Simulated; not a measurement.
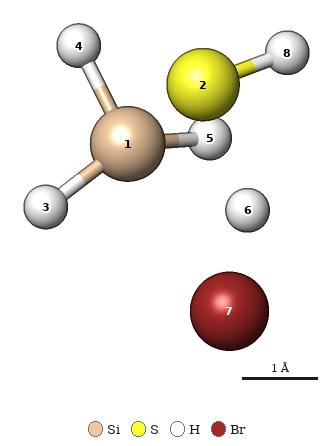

**Figure 1.** The input geometry (ball-and-stick view, seen at a tilt; atoms are numbered from 1 in the order of the input). Bond lengths as drawn: H–S 1.33 Å and H–Si 1.45 to 1.48 Å.

# Run report: SiH5SBr, geometry relaxation

The run: geometry relaxation of SiH5SBr. Method and program: RKS PBE0-D4/def2-SVP.

The input holds or restrains some coordinates. It belongs to a series of runs on one base structure; here: pulled along the bonds that form and break, towards end A. Figures and captions count atoms from 1; the log counts them from 0 in places.

### Input file
```yaml
crystal:
  periodic: [false, false, false]
  atoms:
    - { symbol: Si, position_ang: [-0.5714, -0.7769, -0.2744] }
    - { symbol: S, position_ang: [1.5403, 0.175, 0.7263] }
    - { symbol: H, position_ang: [-0.1943, -1.0481, -1.6499] }
    - { symbol: H, position_ang: [-0.3044, -2.0718, 0.3948] }
    - { symbol: H, position_ang: [-1.6352, -0.224, 0.5495] }
    - { symbol: H, position_ang: [0.9504, 1.557, -0.2427] }
    - { symbol: Br, position_ang: [-0.7251, 1.7198, -1.3047] }
    - { symbol: H, position_ang: [0.9397, 0.6688, 1.801] }
basis:
  gaussian: { orbitals: def2-SVP }
hamiltonian:
  xc: pbe0
  dispersion: d4
relax:
  f_tol: 0.15
  max_steps: 25
  restrain:
    - { distance: [0, 6], at: 3.61, k: 30.0 }
    - { distance: [5, 1], at: 2.66, k: 30.0 }
    - { distance: [0, 1], at: 2.16, k: 30.0 }
    - { distance: [5, 6], at: 1.51, k: 30.0 }
output:
  orbitals: {}
```

Launched with:
```bash
dft run input.yaml --threads 2 --pin off --max-ram 3072MiB --backend cpu --events-out ev --progress --plain --runs-dir out
```

### Output
```
The last accepted step is kept in [file] (removed where the run ends without a failure and the disk answers)
Engine: dft, x86_64-unknown-linux-gnu
Functional definition: PBE0
  parameter a = 0.25
  parameter kappa = 0.804
  parameter beta = 0.06672455060314922
  exchange = (1 - a)*pbe_x(kappa = kappa, mu = beta*pi^2/3) + a*exact_x
  correlation = pbe_c(beta = beta)
953 factors; integrals over basis functions are off by at most 5.3e-4 eV
mean field evaluation 1: about -88809.3854 eV, gradient 1.2e1 eV
mean field evaluation 2: about -88809.4707 eV, gradient 1.1e1 eV
mean field evaluation 4: about -88809.8746 eV, gradient 7.4e-1 eV
mean field evaluation 8: about -88809.8825 eV, gradient 1.0e-2 eV
mean field -88809.88248161 eV, -3263.7029836987 hartree, gradient 8.5e-5 eV, S^2 0.000000; 0 other end points of the search recorded, 0 dependent functions left out
the calculation of the forces begins
reference -88809.88250579 eV, -3263.7029845874 hartree; 35, 35 occupied and 58, 58 virtual orbitals, 953 factors
relax step   1: F+E_penalty+E_count = -88810.05048072 eV  Δ(F+E_penalty+E_count) = +0.000e0 eV  max|allowed force component| = 2.034e0 eV/Å  E_restraint = 29.12439381 eV  max|allowed force component, restraints' pulls added| = 2.455e1 eV/Å  Δτ_max = 0.0000 Å  (24 SCF iters, accepted)
  distance Si 0 - Br 6 = 2.7053 Å
  distance H 5 - S 1 = 1.7880 Å
  distance Si 0 - S 1 = 2.5233 Å
  distance H 5 - Br 6 = 1.9904 Å
these checks for a lower state are left out or cut short: starts, cluster_reference, orbital_swaps, neighbouring_geometries, increment
953 factors; integrals over basis functions are off by at most 7.0e-4 eV
mean field evaluation 16: about -88810.1625 eV, gradient 8.0e-1 eV
mean field -88810.17425841 eV, -3263.7137062986 hartree, gradient 6.3e-5 eV, S^2 0.000000; 0 other end points of the search recorded, 0 dependent functions left out
the calculation of the forces begins
reference -88810.17428245 eV, -3263.7137071818 hartree; 35, 35 occupied and 58, 58 virtual orbitals, 953 factors
relax step   2: F+E_penalty+E_count = -88810.33965401 eV  Δ(F+E_penalty+E_count) = -2.892e-1 eV  max|allowed force component| = 2.702e0 eV/Å  E_restraint = 13.12105673 eV  max|allowed force component, restraints' pulls added| = 1.682e1 eV/Å  Δτ_max = 0.1950 Å  (29 SCF iters, accepted)
  distance Si 0 - Br 6 = 2.9829 Å
  distance H 5 - S 1 = 2.0821 Å
  distance Si 0 - S 1 = 2.4191 Å
  distance H 5 - Br 6 = 1.7935 Å
these checks for a lower state are left out or cut short: starts, cluster_reference, orbital_swaps, neighbouring_geometries, increment
953 factors; integrals over basis functions are off by at most 8.9e-4 eV
mean field -88810.64288672 eV, -3263.7309280710 hartree, gradient 1.7e-5 eV, S^2 0.000000; 0 other end points of the search recorded, 0 dependent functions left out
the calculation of the forces begins
reference -88810.64291058 eV, -3263.7309289478 hartree; 35, 35 occupied and 58, 58 virtual orbitals, 953 factors
relax step   3: F+E_penalty+E_count = -88810.80429555 eV  Δ(F+E_penalty+E_count) = -4.646e-1 eV  max|allowed force component| = 4.319e0 eV/Å  E_restraint = 3.89948774 eV  max|allowed force component, restraints' pulls added| = 1.041e1 eV/Å  Δτ_max = 0.1949 Å  (28 SCF iters, accepted)
  distance Si 0 - Br 6 = 3.2248 Å
  distance H 5 - S 1 = 2.3756 Å
  distance Si 0 - S 1 = 2.3068 Å
  distance H 5 - Br 6 = 1.6058 Å
these checks for a lower state are left out or cut short: starts, cluster_reference, orbital_swaps, neighbouring_geometries, increment
953 factors; integrals over basis functions are off by at most 9.6e-4 eV
mean field evaluation 32: about -88811.2983 eV, gradient 1.3e-3 eV
mean field -88811.29826552 eV, -3263.7550127977 hartree, gradient 7.2e-6 eV, S^2 0.000000; 0 other end points of the search recorded, 0 dependent functions left out
the calculation of the forces begins
reference -88811.29828985 eV, -3263.7550136920 hartree; 35, 35 occupied and 58, 58 virtual orbitals, 953 factors
relax step   4: F+E_penalty+E_count = -88811.45424789 eV  Δ(F+E_penalty+E_count) = -6.500e-1 eV  max|allowed force component| = 2.391e0 eV/Å  E_restraint = 0.29911710 eV  max|allowed force component, restraints' pulls added| = 3.601e0 eV/Å  Δτ_max = 0.1952 Å  (27 SCF iters, accepted)
  distance Si 0 - Br 6 = 3.4854 Å
  distance H 5 - S 1 = 2.6069 Å
  distance Si 0 - S 1 = 2.1928 Å
  distance H 5 - Br 6 = 1.4871 Å
these checks for a lower state are left out or cut short: starts, cluster_reference, orbital_swaps, neighbouring_geometries, increment
953 factors; integrals over basis functions are off by at most 8.4e-4 eV
mean field -88811.56214565 eV, -3263.7647102139 hartree, gradient 2.5e-5 eV, S^2 0.000000; 0 other end points of the search recorded, 0 dependent functions left out
the calculation of the forces begins
reference -88811.56217005 eV, -3263.7647111102 hartree; 35, 35 occupied and 58, 58 virtual orbitals, 953 factors
relax step   5: F+E_penalty+E_count = -88811.71536339 eV  Δ(F+E_penalty+E_count) = -2.611e-1 eV  max|allowed force component| = 7.698e-1 eV/Å  E_restraint = 0.02087950 eV  max|allowed force component, restraints' pulls added| = 5.272e-1 eV/Å  Δτ_max = 0.1935 Å  (25 SCF iters, accepted)
  distance Si 0 - Br 6 = 3.6155 Å
  distance H 5 - S 1 = 2.6573 Å
  distance Si 0 - S 1 = 2.1676 Å
  distance H 5 - Br 6 = 1.4740 Å
these checks for a lower state are left out or cut short: starts, cluster_reference, orbital_swaps, neighbouring_geometries, increment
953 factors; integrals over basis functions are off by at most 7.9e-4 eV
mean field -88811.57333776 eV, -3263.7651215163 hartree, gradient 1.5e-5 eV, S^2 0.000000; 0 other end points of the search recorded, 0 dependent functions left out
the calculation of the forces begins
reference -88811.57336227 eV, -3263.7651224170 hartree; 35, 35 occupied and 58, 58 virtual orbitals, 953 factors
relax step   6: F+E_penalty+E_count = -88811.72577805 eV  Δ(F+E_penalty+E_count) = -1.041e-2 eV  max|allowed force component| = 8.631e-1 eV/Å  E_restraint = 0.01474894 eV  max|allowed force component, restraints' pulls added| = 5.054e-1 eV/Å  Δτ_max = 0.1999 Å  (26 SCF iters, accepted)
  distance Si 0 - Br 6 = 3.6154 Å
  distance H 5 - S 1 = 2.6583 Å
  distance Si 0 - S 1 = 2.1624 Å
  distance H 5 - Br 6 = 1.4793 Å
these checks for a lower state are left out or cut short: starts, cluster_reference, orbital_swaps, neighbouring_geometries, increment
953 factors; integrals over basis functions are off by at most 8.1e-4 eV
mean field -88811.57854130 eV, -3263.7653127426 hartree, gradient 6.1e-6 eV, S^2 0.000000; 0 other end points of the search recorded, 0 dependent functions left out
the calculation of the forces begins
reference -88811.57856612 eV, -3263.7653136547 hartree; 35, 35 occupied and 58, 58 virtual orbitals, 953 factors
relax step   7: F+E_penalty+E_count = -88811.73098140 eV  Δ(F+E_penalty+E_count) = -5.203e-3 eV  max|allowed force component| = 8.611e-1 eV/Å  E_restraint = 0.01831783 eV  max|allowed force component, restraints' pulls added| = 3.646e-1 eV/Å  Δτ_max = 0.1843 Å  (26 SCF iters, accepted)
  distance Si 0 - Br 6 = 3.6143 Å
  distance H 5 - S 1 = 2.6590 Å
  distance Si 0 - S 1 = 2.1645 Å
  distance H 5 - Br 6 = 1.4756 Å
these checks for a lower state are left out or cut short: starts, cluster_reference, orbital_swaps, neighbouring_geometries, increment
953 factors; integrals over basis functions are off by at most 8.0e-4 eV
mean field -88811.60739266 eV, -3263.7663730106 hartree, gradient 8.9e-5 eV, S^2 0.000000; 0 other end points of the search recorded, 0 dependent functions left out
the calculation of the forces begins
reference -88811.60741743 eV, -3263.7663739209 hartree; 35, 35 occupied and 58, 58 virtual orbitals, 953 factors
relax step   8: F+E_penalty+E_count = -88811.75970085 eV  Δ(F+E_penalty+E_count) = -2.872e-2 eV  max|allowed force component| = 8.259e-1 eV/Å  E_restraint = 0.01892011 eV  max|allowed force component, restraints' pulls added| = 7.340e-2 eV/Å  Δτ_max = 0.1351 Å  (23 SCF iters, accepted)
  distance Si 0 - Br 6 = 3.6172 Å
  distance H 5 - S 1 = 2.6567 Å
  distance Si 0 - S 1 = 2.1635 Å
  distance H 5 - Br 6 = 1.4756 Å
953 factors; integrals over basis functions are off by at most 8.0e-4 eV
mean field evaluation 64: about -88811.5057 eV, gradient 5.8e0 eV
```

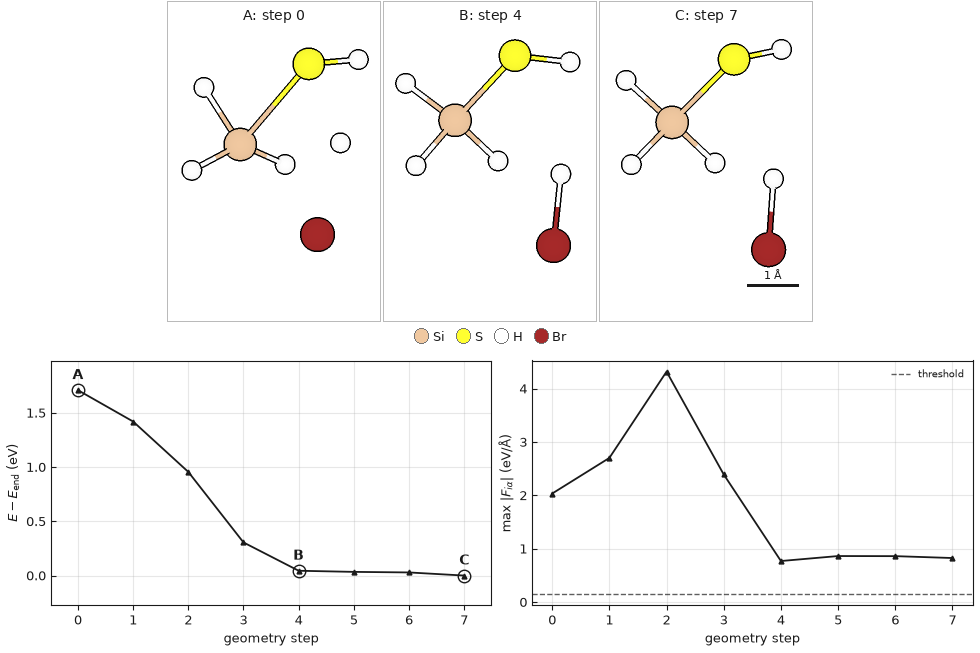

**Figure 2.** Frames of the restrained relaxation (ball-and-stick view, seen at a tilt) above the curves, on which the letters mark them (the first geometry is step 0 here and step 1 in the log).

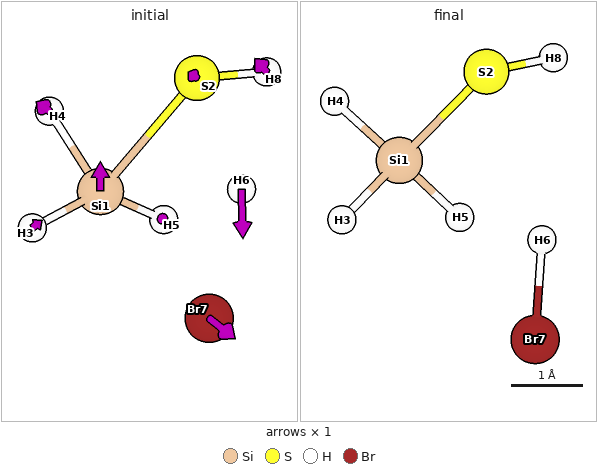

**Figure 3.** Before (left) and after (right) the restrained relaxation, at one scale (ball-and-stick view, seen at a tilt). The pink arrows give the displacements, at true length. The largest move after the best rigid fit is that of H6, 0.74 Å. Largest moves by element: H 0.74 Å, Br 0.62 Å, Si 0.44 Å, S 0.22 Å. Among the contacts that change: H6–Br7 1.990 → 1.476 Å, Si1–S2 2.523 → 2.163 Å, Si1–H5 1.455 → 1.489 Å, Si1–H3 1.452 → 1.484 Å. New bonds form: H6–Br7 (1.99 → 1.48 Å). Among the angles that change: H3–Si1–H5 142.9° → 112.5°, S2–Si1–H4 90.0° → 110.2°, H4–Si1–H5 102.0° → 108.7°. Over 7 geometry steps the energy falls by 1.709 eV. Largest force component: 2 eV/Å at the start, 0.83 eV/Å at the end. (Atoms are counted from 1 in the order of the input.)

```
mean field -88811.60739266 eV, -3263.7663730106 hartree, gradient 8.9e-5 eV, S^2 0.000000; 1 other end points of the search recorded, 0 dependent functions left out
the calculation of the forces begins
reference -88811.60741743 eV, -3263.7663739209 hartree; 35, 35 occupied and 58, 58 virtual orbitals, 953 factors
Total energy: -88811.75972562 eV, -3263.7719711438 hartree
Atom 0 at    -0.306113    -0.969055     0.013294 Å, force    -0.085737    -0.237720     0.106818 eV/Å
Atom 1 at     1.486259    -0.037984     0.788683 Å, force     0.006739     0.160165    -0.059723 eV/Å
Atom 2 at    -0.173814    -0.983702    -1.464727 Å, force     0.024163     0.023697    -0.050527 eV/Å
Atom 3 at    -0.406884    -2.377576     0.498573 Å, force     0.005672    -0.003705     0.025130 eV/Å
Atom 4 at    -1.508722    -0.219781     0.469814 Å, force     0.013353     0.027304    -0.023233 eV/Å
Atom 5 at     0.613730     1.929861    -0.768344 Å, force    -0.812029     0.139266    -0.372513 eV/Å
Atom 6 at    -0.618030     2.307105    -1.487864 Å, force     0.825916    -0.088669     0.397976 eV/Å
Atom 7 at     0.913574     0.350933     1.950470 Å, force     0.021923    -0.020339    -0.023929 eV/Å
Dipole moment:    -0.051860    -0.136557     0.252113 e Å
```

### Trajectory as extended XYZ (Å, eV, eV/Å), 8 frames, from step=1 to step=8
```
8
Properties=species:S:1:pos:R:3:forces:R:3 step=1 energy=-88810.05048
Si   -0.5714   -0.7769   -0.2744    1.8643   0.2038   1.2919
S     1.5403    0.1750    0.7263   -1.0465   0.7916  -2.0342
H    -0.1943   -1.0481   -1.6499   -0.2022  -0.0923  -0.6711
H    -0.3044   -2.0718    0.3948    0.0161  -0.4917   0.1877
H    -1.6352   -0.2240    0.5495   -0.6962   0.1510  -0.0045
H     0.9504    1.5570   -0.2427   -0.6216  -1.4527   0.2046
Br   -0.7251    1.7198   -1.3047    1.0910   0.6840   0.4106
H     0.9397    0.6688    1.8010   -0.4048   0.2064   0.6151
8
Properties=species:S:1:pos:R:3:forces:R:3 step=2 energy=-88810.33965
Si   -0.5016   -0.8780   -0.1908    1.3427   2.4426   0.1785
S     1.5199    0.0473    0.7630   -1.1200   0.2883  -1.2453
H    -0.1962   -1.0495   -1.6456   -0.3535   0.1953   0.2339
H    -0.2996   -2.0982    0.4079    0.1472  -2.7018   1.1021
H    -1.6332   -0.2280    0.5469    0.0565  -0.1066  -0.5172
H     0.8341    1.6614   -0.3593   -1.8629  -0.5573  -0.9831
Br   -0.6616    1.8761   -1.3254    2.0151   0.4707   1.0417
H     0.9381    0.6686    1.8031   -0.2250  -0.0314   0.1894
8
Properties=species:S:1:pos:R:3:forces:R:3 step=3 energy=-88810.80430
Si   -0.4303   -0.9554   -0.1124    0.5565   4.3187  -1.0334
S     1.4973   -0.0759    0.7998   -0.8839   0.3410  -0.4573
H    -0.2026   -1.0434   -1.6328   -0.3473   0.1891   0.9226
H    -0.2984   -2.1529    0.4291    0.0641  -4.2922   1.6317
H    -1.6250   -0.2315    0.5347    0.6008  -0.4169  -0.6697
H     0.7242    1.7743   -0.4740   -1.9017  -0.0052  -1.2154
Br   -0.6022    2.0195   -1.3453    1.9453   0.1883   1.1005
H     0.9370    0.6651    1.8007   -0.0337  -0.3227  -0.2789
8
Properties=species:S:1:pos:R:3:forces:R:3 step=4 energy=-88811.45425
Si   -0.3587   -1.0016   -0.0378   -0.1993   2.3914  -0.8909
S     1.4730   -0.1574    0.8226   -0.1135   0.6024   0.0355
H    -0.2168   -1.0327   -1.5781   -0.1555   0.1028   0.9899
H    -0.3195   -2.2906    0.4655   -0.2304  -2.3894   0.7127
H    -1.5905   -0.2526    0.5043    0.6734  -0.4085  -0.4336
H     0.6398    1.8818   -0.5715   -0.8736   0.0706  -0.6176
Br   -0.5581    2.2039   -1.3917    0.9167   0.0142   0.5579
H     0.9308    0.6490    1.7866   -0.0178  -0.3835  -0.3538
8
Properties=species:S:1:pos:R:3:forces:R:3 step=5 energy=-88811.71536
Si   -0.2863   -1.0098    0.0391   -0.2817  -0.0234  -0.5043
S     1.5313   -0.1118    0.8060   -0.3631   0.3278   0.2605
H    -0.2004   -0.9783   -1.4545    0.0391   0.0051   0.1345
H    -0.4473   -2.4309    0.4279    0.1257  -0.1741   0.2168
H    -1.4988   -0.2633    0.4942    0.1858   0.0331   0.0729
H     0.6177    1.9223   -0.6394   -0.7338   0.0875  -0.5005
Br   -0.5715    2.2797   -1.4337    0.7698  -0.0409   0.4693
H     0.8553    0.5919    1.7603    0.2582  -0.2151  -0.1493
8
Properties=species:S:1:pos:R:3:forces:R:3 step=6 energy=-88811.72578
Si   -0.2800   -0.9754   -0.0261   -0.0611  -0.2243   0.5382
S     1.4982   -0.1024    0.8411    0.2450   0.2346  -0.2582
H    -0.1820   -1.0052   -1.4976    0.1069   0.0512  -0.2090
H    -0.3999   -2.3652    0.4974   -0.1039  -0.0764  -0.0652
H    -1.4065   -0.1469    0.4617   -0.2068  -0.0263  -0.0569
H     0.5666    1.8125   -0.7501   -0.7918   0.2867  -0.3479
Br   -0.6430    2.3420   -1.4170    0.8631  -0.2279   0.3848
H     0.8465    0.4404    1.8904   -0.0513  -0.0175   0.0143
8
Properties=species:S:1:pos:R:3:forces:R:3 step=7 energy=-88811.73098
Si   -0.3071   -0.9444    0.0556    0.0072  -0.2743  -0.3319
S     1.4893   -0.0031    0.8116   -0.2620   0.0447   0.1143
H    -0.1821   -0.8540   -1.4276   -0.0603  -0.0671   0.0597
H    -0.3696   -2.3906    0.4383    0.0122   0.0915   0.0757
H    -1.5330   -0.2481    0.5452    0.1053   0.0112   0.0267
H     0.6440    1.8658   -0.8805   -0.8611   0.2255  -0.3049
Br   -0.6133    2.2915   -1.5251    0.8556  -0.1158   0.3488
H     0.8719    0.2828    1.9825    0.2030   0.0843   0.0117
8
Properties=species:S:1:pos:R:3:forces:R:3 step=8 energy=-88811.75970
Si   -0.3061   -0.9691    0.0133   -0.0857  -0.2377   0.1068
S     1.4863   -0.0380    0.7887    0.0067   0.1602  -0.0597
H    -0.1738   -0.9837   -1.4647    0.0242   0.0237  -0.0505
H    -0.4069   -2.3776    0.4986    0.0057  -0.0037   0.0251
H    -1.5087   -0.2198    0.4698    0.0134   0.0273  -0.0232
H     0.6137    1.9299   -0.7683   -0.8120   0.1393  -0.3725
Br   -0.6180    2.3071   -1.4879    0.8259  -0.0887   0.3980
H     0.9136    0.3509    1.9505    0.0219  -0.0203  -0.0239
```

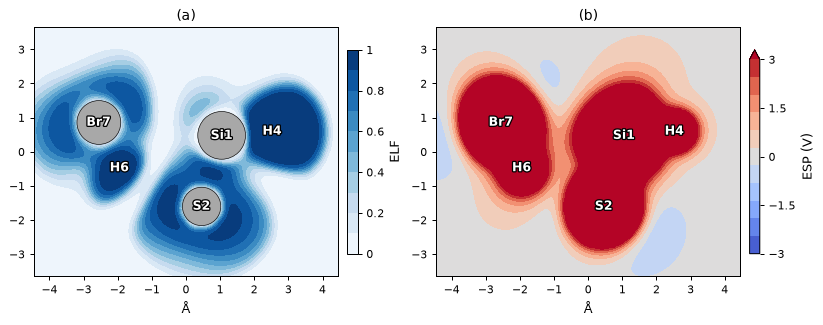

**Figure 4.** (a) electron localisation function; (b) electrostatic potential on the plane of atoms S2, Si1 and H4. Grey discs, where drawn, cover atomic cores. Br–H (1.48 Å): the ELF climbs to about 1 towards the hydrogen, as it does in any bond to H. Si–H (1.49 Å): the ELF climbs to about 1 towards the hydrogen.

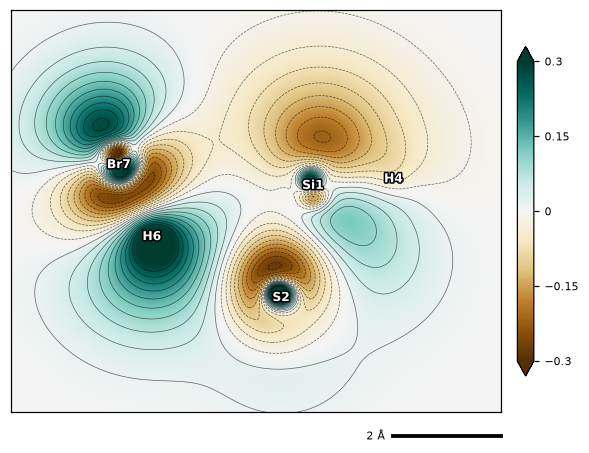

**Figure 5.** The LUMO on the plane of atoms S2, Si1 and H4 (values in Å⁻³ᐟ²; the overall sign is arbitrary). It lies mainly on Br7 (25 %), Si1 (20 %), S2 (20 %), H6 (20 %) and H8 (10 %). Its energy is 0.11 eV.

### Key numbers

- outcome: converged under the restraints of the input
- total energy: −88811.7597 eV
- mean-field energy: −88811.6074 eV
- largest force (length of the vector) at the end, held atoms and coordinates included: 0.921 eV/Å
- hardware: 2 threads of Intel Xeon (Granite Rapids), 16 GiB of memory available, shared host
- wall time: 11 s (CPU time 20 s)
- peak memory: 0.23 GiB
